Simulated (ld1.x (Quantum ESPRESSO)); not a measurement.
**Rb: pseudopotential generation (part 2 of 2)**

Continued. System: rubidium (Rb, Z = 37), core [Ar] 3d10 4s2, reference valence 4p6 4d0 5s0 5p0 (an ion of charge +1), valence charge 7. Method: RRKJ potential, PBE, scalar-relativistic, made with ld1.x (Quantum ESPRESSO) 7.5.

## Output, continued
```
     l=   0 Node at 0.01184419
     l=   0 Node at 0.01199317
     l=   0 Node at 0.01214403
     l=   0 Node at 0.01229678
     l=   0 Node at 0.01245145
     l=   0 Node at 0.01260807
     l=   0 Node at 0.01276666
     l=   0 Node at 0.01292725
     l=   0 Node at 0.01308985
     l=   0 Node at 0.01325450
     l=   0 Node at 0.01342122
     l=   0 Node at 0.01359004
     l=   0 Node at 0.01376098
     l=   0 Node at 0.01393408
     l=   0 Node at 0.01410935
     l=   0 Node at 0.01428682
     l=   0 Node at 0.01446653
     l=   0 Node at 0.01464849
     l=   0 Node at 0.01483275
     l=   0 Node at 0.01501932
     l=   0 Node at 0.01520824
     l=   0 Node at 0.01539954
     l=   0 Node at 0.01559324
     l=   0 Node at 0.01578938
     l=   0 Node at 0.01598798
     l=   0 Node at 0.01618909
     l=   0 Node at 0.01639272
     l=   0 Node at 0.01659892
     l=   0 Node at 0.01680770
     l=   0 Node at 0.01701912
     l=   0 Node at 0.01723319
     l=   0 Node at 0.01744996
     l=   0 Node at 0.01766945
     l=   0 Node at 0.01789171
     l=   0 Node at 0.01811676
     l=   0 Node at 0.01834464
     l=   0 Node at 0.01857539
     l=   0 Node at 0.01880904
     l=   0 Node at 0.01904562
     l=   0 Node at 0.01928519
     l=   0 Node at 0.01952777
     l=   0 Node at 0.01977340
     l=   0 Node at 0.02002211
     l=   0 Node at 0.02027396
     l=   0 Node at 0.02052898
     l=   0 Node at 0.02078720
     l=   0 Node at 0.02104867
     l=   0 Node at 0.02131343
     l=   0 Node at 0.02158152
     l=   0 Node at 0.02185298
     l=   0 Node at 0.02212786
     l=   0 Node at 0.02240619
     l=   0 Node at 0.02268803
     l=   0 Node at 0.02297341
     l=   0 Node at 0.02326238
     l=   0 Node at 0.02355498
     l=   0 Node at 0.02385127
     l=   0 Node at 0.02415128
     l=   0 Node at 0.02445507
     l=   0 Node at 0.02476267
     l=   0 Node at 0.02507415
     l=   0 Node at 0.02538954
     l=   0 Node at 0.02570890
     l=   0 Node at 0.02603228
     l=   0 Node at 0.02635973
     l=   0 Node at 0.02669129
     l=   0 Node at 0.02702703
     l=   0 Node at 0.02736699
     l=   0 Node at 0.02771122
     l=   0 Node at 0.02805978
     l=   0 Node at 0.02841273
     l=   0 Node at 0.02877012
     l=   0 Node at 0.02913200
     l=   0 Node at 0.02949844
     l=   0 Node at 0.02986948
     l=   0 Node at 0.03024520
     l=   0 Node at 0.03062563
     l=   0 Node at 0.03101086
     l=   0 Node at 0.03140093
     l=   0 Node at 0.03179590
     l=   0 Node at 0.03219584
     l=   0 Node at 0.03260082
     l=   0 Node at 0.03301089
     l=   0 Node at 0.03342611
     l=   0 Node at 0.03384656
     l=   0 Node at 0.03427230
     l=   0 Node at 0.03470339
     l=   0 Node at 0.03513990
     l=   0 Node at 0.03558191
     l=   0 Node at 0.03602948
     l=   0 Node at 0.03648267
     l=   0 Node at 0.03694157
     l=   0 Node at 0.03740623
     l=   0 Node at 0.03787675
     l=   0 Node at 0.03835318
     l=   0 Node at 0.03883560
     l=   0 Node at 0.03932409
     l=   0 Node at 0.03981873
     l=   0 Node at 0.04031959
     l=   0 Node at 0.04082674
     l=   0 Node at 0.04134028
     l=   0 Node at 0.04186028
     l=   0 Node at 0.04238682
     l=   0 Node at 0.04291998
     l=   0 Node at 0.04345984
     l=   0 Node at 0.04400650
     l=   0 Node at 0.04456003
     l=   0 Node at 0.04512053
     l=   0 Node at 0.04568808
     l=   0 Node at 0.04626276
     l=   0 Node at 0.04684468
     l=   0 Node at 0.04743391
     l=   0 Node at 0.04803055
     l=   0 Node at 0.04863470
     l=   0 Node at 0.04924645
     l=   0 Node at 0.04986590
     l=   0 Node at 0.05049313
     l=   0 Node at 0.05112826
     l=   0 Node at 0.05177137
     l=   0 Node at 0.05242258
     l=   0 Node at 0.05308197
     l=   0 Node at 0.05374966
     l=   0 Node at 0.05442575
     l=   0 Node at 0.05511034
     l=   0 Node at 0.05580354
     l=   0 Node at 0.05650547
     l=   0 Node at 0.05721622
     l=   0 Node at 0.05793591
     l=   0 Node at 0.05866465
     l=   0 Node at 0.05940256
     l=   0 Node at 0.06014975
     l=   0 Node at 0.06090635
     l=   0 Node at 0.06167245
     l=   0 Node at 0.06244820
     l=   0 Node at 0.06323370
     l=   0 Node at 0.06402908
     l=   0 Node at 0.06483447
     l=   0 Node at 0.06564998
     l=   0 Node at 0.06647576
     l=   0 Node at 0.06731192
     l=   0 Node at 0.06815860
     l=   0 Node at 0.06901593
     l=   0 Node at 0.06988404
     l=   0 Node at 0.07076308
     l=   0 Node at 0.07165317
     l=   0 Node at 0.07255445
     l=   0 Node at 0.07346708
     l=   0 Node at 0.07439118
     l=   0 Node at 0.07532690
     l=   0 Node at 0.07627440
     l=   0 Node at 0.07723381
     l=   0 Node at 0.07820530
     l=   0 Node at 0.07918900
     l=   0 Node at 0.08018507
     l=   0 Node at 0.08119368
     l=   0 Node at 0.08221497
     l=   0 Node at 0.08324910
     l=   0 Node at 0.08429625
     l=   0 Node at 0.08535657
     l=   0 Node at 0.08643022
     l=   0 Node at 0.08751738
     l=   0 Node at 0.08861821
     l=   0 Node at 0.08973289
     l=   0 Node at 0.09086159
     l=   0 Node at 0.09200449
     l=   0 Node at 0.09316176
     l=   0 Node at 0.09433359
     l=   0 Node at 0.09552016
     l=   0 Node at 0.09672166
     l=   0 Node at 0.09793827
     l=   0 Node at 0.09917018
     l=   0 Node at 0.10041759
     l=   0 Node at 0.10168069
     l=   0 Node at 0.10295967
     l=   0 Node at 0.10425474
     l=   0 Node at 0.10556611
     l=   0 Node at 0.10689397
     l=   0 Node at 0.10823853
     l=   0 Node at 0.10960000
     l=   0 Node at 0.11097860
     l=   0 Node at 0.11237454
     l=   0 Node at 0.11378803
     l=   0 Node at 0.11521931
     l=   0 Node at 0.11666859
     l=   0 Node at 0.11813610
     l=   0 Node at 0.11962207
     l=   0 Node at 0.12112673
     l=   0 Node at 0.12265032
     l=   0 Node at 0.12419307
     l=   0 Node at 0.12575523
     l=   0 Node at 0.12733703
     l=   0 Node at 0.12893873
     l=   0 Node at 0.13056058
     l=   0 Node at 0.13220283
     l=   0 Node at 0.13386574
     l=   0 Node at 0.13554956
     l=   0 Node at 0.13725457
     l=   0 Node at 0.13898102
     l=   0 Node at 0.14072918
     l=   0 Node at 0.14249934
     l=   0 Node at 0.14429176
     l=   0 Node at 0.14610673
     l=   0 Node at 0.14794452
     l=   0 Node at 0.14980544
     l=   0 Node at 0.15168976
     l=   0 Node at 0.15359778
     l=   0 Node at 0.15552980
     l=   0 Node at 0.15748613
     l=   0 Node at 0.15946706
     l=   0 Node at 0.16147291
     l=   0 Node at 0.16350399
     l=   0 Node at 0.16556061
     l=   0 Node at 0.16764311
     l=   0 Node at 0.16975180
     l=   0 Node at 0.17188701
     l=   0 Node at 0.17404909
     l=   0 Node at 0.17623835
     l=   0 Node at 0.17845516
     l=   0 Node at 0.18069985
     l=   0 Node at 0.18297277
     l=   0 Node at 0.18527429
     l=   0 Node at 0.18760475
     l=   0 Node at 0.18996453
     l=   0 Node at 0.19235399
     l=   0 Node at 0.19477350
     l=   0 Node at 0.19722345
     l=   0 Node at 0.19970422
     l=   0 Node at 0.20221619
     l=   0 Node at 0.20475976
     l=   0 Node at 0.20733532
     l=   0 Node at 0.20994327
     l=   0 Node at 0.21258403
     l=   0 Node at 0.21525801
     l=   0 Node at 0.21796562
     l=   0 Node at 0.22070729
     l=   0 Node at 0.22348345
     l=   0 Node at 0.22629453
     l=   0 Node at 0.22914096
     l=   0 Node at 0.23202320
     l=   0 Node at 0.23494169
     l=   0 Node at 0.23789690
     l=   0 Node at 0.24088927
     l=   0 Node at 0.24391928
     l=   0 Node at 0.24698741
     l=   0 Node at 0.25009413
     l=   0 Node at 0.25323993
     l=   0 Node at 0.25642529
     l=   0 Node at 0.25965073
     l=   0 Node at 0.26291673
     l=   0 Node at 0.26622382
     l=   0 Node at 0.26957250
     l=   0 Node at 0.27296330
     l=   0 Node at 0.27639676
     l=   0 Node at 0.27987340
     l=   0 Node at 0.28339378
     l=   0 Node at 0.28695843
     l=   0 Node at 0.29056792
     l=   0 Node at 0.29422282
     l=   0 Node at 0.29792369
     l=   0 Node at 0.30167110
     l=   0 Node at 0.30546566
     l=   0 Node at 0.30930794
     l=   0 Node at 0.31319856
     l=   0 Node at 0.31713811
     l=   0 Node at 0.32112722
     l=   0 Node at 0.32516650
     l=   0 Node at 0.32925659
     l=   0 Node at 0.33339813
     l=   0 Node at 0.33759176
     l=   0 Node at 0.34183815
     l=   0 Node at 0.34613794
     l=   0 Node at 0.35049182
     l=   0 Node at 0.35490046
     l=   0 Node at 0.35936456
     l=   0 Node at 0.36388481
     l=   0 Node at 0.36846192
     l=   0 Node at 0.37309660
     l=   0 Node at 0.37778958
     l=   0 Node at 0.38254159
     l=   0 Node at 0.38735337
     l=   0 Node at 0.39222567
     l=   0 Node at 0.39715926
     l=   0 Node at 0.40215491
     l=   0 Node at 0.40721340
     l=   0 Node at 0.41233551
     l=   0 Node at 0.41752205
     l=   0 Node at 0.42277383
     l=   0 Node at 0.42809167
     l=   0 Node at 0.43347641
     l=   0 Node at 0.43892887
     l=   0 Node at 0.44444991
     l=   0 Node at 0.45004040
     l=   0 Node at 0.45570122
     l=   0 Node at 0.46143323
     l=   0 Node at 0.46723735
     l=   0 Node at 0.47311447
     l=   0 Node at 0.47906552
     l=   0 Node at 0.48509142
     l=   0 Node at 0.49119312
     l=   0 Node at 0.49737157
     l=   0 Node at 0.50362773
     l=   0 Node at 0.50996259
     l=   0 Node at 0.51637713
     l=   0 Node at 0.52287235
     l=   0 Node at 0.52944928
     l=   0 Node at 0.53610893
     l=   0 Node at 0.54285235
     l=   0 Node at 0.54968059
     l=   0 Node at 0.55659472
     l=   0 Node at 0.56359582
     l=   0 Node at 0.57068498
     l=   0 Node at 0.57786332
     l=   0 Node at 0.58513194
     l=   0 Node at 0.59249200
     l=   0 Node at 0.59994463
     l=   0 Node at 0.60749100
     l=   0 Node at 0.61513230
     l=   0 Node at 0.62286971
     l=   0 Node at 0.63070445
     l=   0 Node at 0.63863773
     l=   0 Node at 0.64667081
     l=   0 Node at 0.65480492
     l=   0 Node at 0.66304136
     l=   0 Node at 0.67138139
     l=   0 Node at 0.67982633
     l=   0 Node at 0.68837749
     l=   0 Node at 0.69703621
     l=   0 Node at 0.70580385
     l=   0 Node at 0.71468177
     l=   0 Node at 0.72367136
     l=   0 Node at 0.73277402
     l=   0 Node at 0.74199119
     l=   0 Node at 0.75132429
     l=   0 Node at 0.76077478
     l=   0 Node at 0.77034415
     l=   0 Node at 0.78003389
     l=   0 Node at 0.78984551
     l=   0 Node at 0.79978054
     l=   0 Node at 0.80984054
     l=   0 Node at 0.82002708
     l=   0 Node at 0.83034175
     l=   0 Node at 0.84078617
     l=   0 Node at 0.85136195
     l=   0 Node at 0.86207077
     l=   0 Node at 0.87291428
     l=   0 Node at 0.88389419
     l=   0 Node at 0.89501222
     l=   0 Node at 0.90627008
     l=   0 Node at 0.91766956
     l=   0 Node at 0.92921242
     l=   0 Node at 0.94090047
     l=   0 Node at 0.95273554
     l=   0 Node at 0.96471948
     l=   0 Node at 0.97685416
     l=   0 Node at 0.98914147
     l=   0 Node at 1.00158334
     l=   0 Node at 1.01418171
     l=   0 Node at 1.02693854
     l=   0 Node at 1.03985584
     l=   0 Node at 1.05293562
     l=   0 Node at 1.06617992
     l=   0 Node at 1.07959081
     l=   0 Node at 1.09317039
     l=   0 Node at 1.10692078
     l=   0 Node at 1.12084413
     l=   0 Node at 1.13494261
     l=   0 Node at 1.14921843
     l=   0 Node at 1.16367382
     l=   0 Node at 1.17831104
     l=   0 Node at 1.19313236
     l=   0 Node at 1.20814012
     l=   0 Node at 1.22333665
     l=   0 Node at 1.23872433
     l=   0 Node at 1.25430557
     l=   0 Node at 1.27008279
     l=   0 Node at 1.28605846
     l=   0 Node at 1.30223509
     l=   0 Node at 1.31861519
     l=   0 Node at 1.33520133
     l=   0 Node at 1.35199609
     l=   0 Node at 1.36900211
     l=   0 Node at 1.38622204
     l=   0 Node at 1.40365856
     l=   0 Node at 1.42131441
     l=   0 Node at 1.43919235
     l=   0 Node at 1.45729516
     l=   0 Node at 1.47562568
     l=   0 Node at 1.49418676
     l=   0 Node at 1.51298132
     l=   0 Node at 1.53201228
     l=   0 Node at 1.55128262
     l=   0 Node at 1.57079536
     l=   0 Node at 1.59055353
     l=   0 Node at 1.61056023
     l=   0 Node at 1.63081858
     l=   0 Node at 1.65133176
     l=   0 Node at 1.67210295
     l=   0 Node at 1.69313542
     l=   0 Node at 1.71443244
     l=   0 Node at 1.73599735
     l=   0 Node at 1.75783350
     l=   0 Node at 1.77994433
     l=   0 Node at 1.80233327
     l=   0 Node at 1.82500383
     l=   0 Node at 1.84795956
     l=   0 Node at 1.87120403
     l=   0 Node at 1.89474087
     l=   0 Node at 1.91857378
     l=   0 Node at 1.94270647
     l=   0 Node at 1.96714271
     l=   0 Node at 1.99188632
     l=   0 Node at 2.01694116
     l=   0 Node at 2.04231116
     l=   0 Node at 2.06800027
     l=   0 Node at 2.09401251
     l=   0 Node at 2.12035195
     l=   0 Node at 2.14702269
     l=   0 Node at 2.17402891
     l=   0 Node at 2.20137483
     l=   0 Node at 2.22906472
     l=   0 Node at 2.25710290
     l=   0 Node at 2.28549376
     l=   0 Node at 2.31424173
     l=   0 Node at 2.34335131
     l=   0 Node at 2.37282704
     l=   0 Node at 2.40267353
     l=   0 Node at 2.43289544
     l=   0 Node at 2.46349750
     l=   0 Node at 2.49448448
     l=   0 Node at 2.52586123
     l=   0 Node at 2.55763266
     l=   0 Node at 2.58980372
     l=   0 Node at 2.62237944
     l=   0 Node at 2.65536491
     l=   0 Node at 2.68876529
     l=   0 Node at 2.72258579
     l=   0 Node at 2.75683170
     l=   0 Node at 2.79150838
     l=   0 Node at 2.82662123
     l=   0 Node at 2.86217575
     l=   0 Node at 2.89817749
      This function has  935 nodes for 0 < r <    2.898

 %%%%%%%%%%%%%%%%%%%%%%%%%%%%%%%%%%%%%%%%%%%%%%%%%%%%%%%%%%%%%%%%%%%%%%%%%%%%%%
     Error in routine compute_phi (1):
     phi has nodes before r_c
 %%%%%%%%%%%%%%%%%%%%%%%%%%%%%%%%%%%%%%%%%%%%%%%%%%%%%%%%%%%%%%%%%%%%%%%%%%%%%%

     stopping ...
```

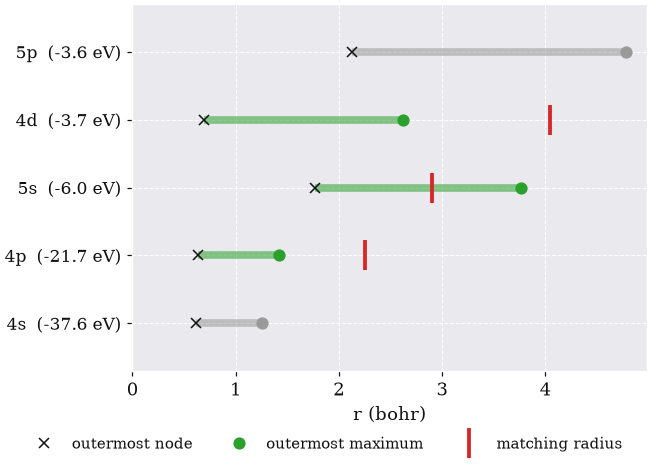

**Figure 2.** Outer shells of the all-electron reference atom: each bar runs from the outermost node (or the nucleus) to the outermost maximum of u(r); the tick is the radius chosen for the pseudo-wave. Shells without a tick have no pseudo-wave of their own. Levels, nodes and maxima are from ld1.x, scalar-relativistic.

- Radii against the shells: 4p: 2.25 bohr, outside the maximum; 5s: 2.90 bohr, between node and maximum; 4d: 4.05 bohr, outside the maximum.

Outcome of the run: ended with an error.

The calculation behind this lasted 0.72 s of wall time on one thread (processor not recorded).
